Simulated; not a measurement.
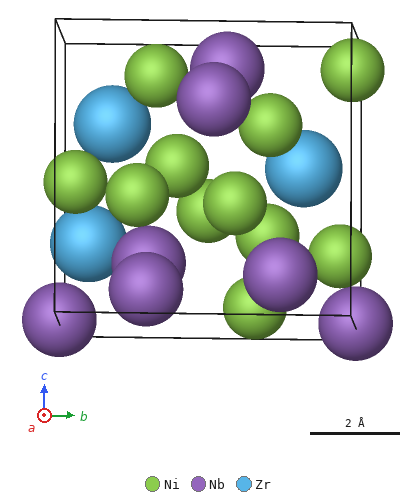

Starting frame of a dynamics run of an amorphous cell of composition Zr3Nb6Ni11 (20 atoms in the cell). A spheres-only model of the simulation cell, seen from a free direction.

Level of theory: DFT PBE, scalar-relativistic, plane waves, PAW.

The input:
```yaml
crystal:
  lattice:
    - [6.817346, -0.138431, -0.296609]
    - [-0.138431, 6.684364, -0.032214]
    - [-0.296609, -0.032214, 6.70197]
  atoms:
    - { symbol: Ni, position: [0.736140622, 0.9541267766, 0.2243350747] }
    - { symbol: Ni, position: [0.3420638922, 0.3901733162, 0.5589159535] }
    - { symbol: Ni, position: [0.5402385066, 0.3261436754, 0.8488094413] }
    - { symbol: Ni, position: [0.8084258246, 0.2717523499, 0.4187092331] }
    - { symbol: Ni, position: [0.6173864535, 0.6638055058, 0.0553591791] }
    - { symbol: Ni, position: [0.7010545326, 0.9937720435, 0.8627395947] }
    - { symbol: Ni, position: [0.7525987592, 0.5996642946, 0.3991586554] }
    - { symbol: Ni, position: [0.5329903989, 0.7111621327, 0.6858256494] }
    - { symbol: Ni, position: [0.4295550693, 0.0501482819, 0.4923625697] }
    - { symbol: Ni, position: [0.0886908292, 0.4872821215, 0.4275416748] }
    - { symbol: Ni, position: [0.4057611052, 0.6979997771, 0.319347344] }
    - { symbol: Nb, position: [0.8814938636, 0.5318866567, 0.7423441609] }
    - { symbol: Nb, position: [0.8442128403, 0.3032869598, 0.0944442885] }
    - { symbol: Nb, position: [0.3422652101, 0.9942233796, 0.0284236688] }
    - { symbol: Nb, position: [0.9824206424, 0.7613381748, 0.137715203] }
    - { symbol: Nb, position: [0.2606473343, 0.555804363, 0.8988052108] }
    - { symbol: Nb, position: [0.5177036108, 0.3007999766, 0.2113959451] }
    - { symbol: Zr, position: [0.1470332986, 0.8110935824, 0.571368182] }
    - { symbol: Zr, position: [0.1112517828, 0.0847785862, 0.3094550427] }
    - { symbol: Zr, position: [0.0689719338, 0.1621053814, 0.7216754345] }
  symmetry: { detect: false }
basis:
  ecutwfc: 420
kpoints:
  mp_grid: { grid: [1, 1, 1], shift: [0.25, 0.25, 0.25] }
hamiltonian:
  xc: pbe
scf:
  occupations: { method: fermi_dirac, width: 0.262 }
  lower_state_search: "off"
  convergence: { dr2_threshold: 1.0e-06 }
output:
  forces: true
  stress: true
md:
  timestep: 3.0
  n_steps: 64
  ensemble: nvt_langevin
  friction: 0.03
  temperature: 3040.0
  initial_velocities: maxwell_boltzmann
  seed: 46378
```

Launched with:
```bash
dft run input.yaml --threads 2 --pin off --max-ram 5120MiB --backend cpu --events-out ev --progress --plain --runs-dir out
```

Question: Predict how the run goes.

Answer: The mean temperature in the second half is 3075 K (standard deviation 467 K). The potential energy still changes at the end, so equilibrium isn't shown. The potential energy in the second half lies on average 50.2 meV per atom below the first frame. The mean pressure there is 13.7 GPa. In the second half of the run the atoms are, in the root-mean-square, this far from where they began (common drift taken out): Zr 0.62 Å, Ni 0.54 Å, Nb 0.54 Å. The run lasts only 192 fs, too short to tell vibration from diffusion.

Along the run (each row but the first and the last is the mean over the interval that it begins):

```json
{"time (fs)": "0.0", "potential energy (meV/atom)": "0.0", "T (K)": "2888", "p (GPa)": "13.5"}
{"time (fs)": "24.0", "potential energy (meV/atom)": "-12.4", "T (K)": "3101", "p (GPa)": "12.7"}
{"time (fs)": "48.0", "potential energy (meV/atom)": "-67.3", "T (K)": "3790", "p (GPa)": "12.1"}
{"time (fs)": "72.0", "potential energy (meV/atom)": "-131.0", "T (K)": "2882", "p (GPa)": "10.6"}
{"time (fs)": "96.0", "potential energy (meV/atom)": "-52.3", "T (K)": "2784", "p (GPa)": "13.1"}
{"time (fs)": "120.0", "potential energy (meV/atom)": "34.6", "T (K)": "2996", "p (GPa)": "15.6"}
{"time (fs)": "144.0", "potential energy (meV/atom)": "-69.3", "T (K)": "3135", "p (GPa)": "13.4"}
{"time (fs)": "168.0", "potential energy (meV/atom)": "-107.9", "T (K)": "3425", "p (GPa)": "12.6"}
{"time (fs)": "192.0", "potential energy (meV/atom)": "-97.7", "T (K)": "2755", "p (GPa)": "12.4"}
```

The paths of the atoms:

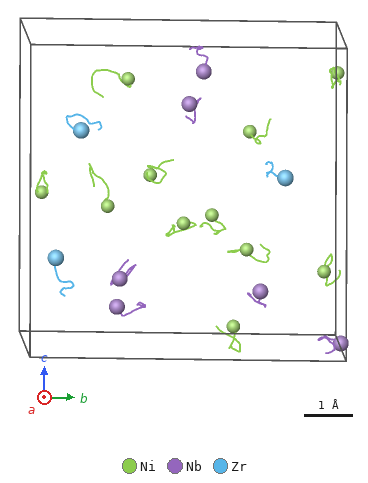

Limits of the set-up: the k-point mesh may be coarse for a cell with partly filled bands; the periodic images lie only 6.7 Å apart, so the values are limited by the cell's size.

Cost: 4.8 min on 2 threads of AMD EPYC 7R13 Processor (Zen 3), on a shared host, peak memory 0.77 GiB.
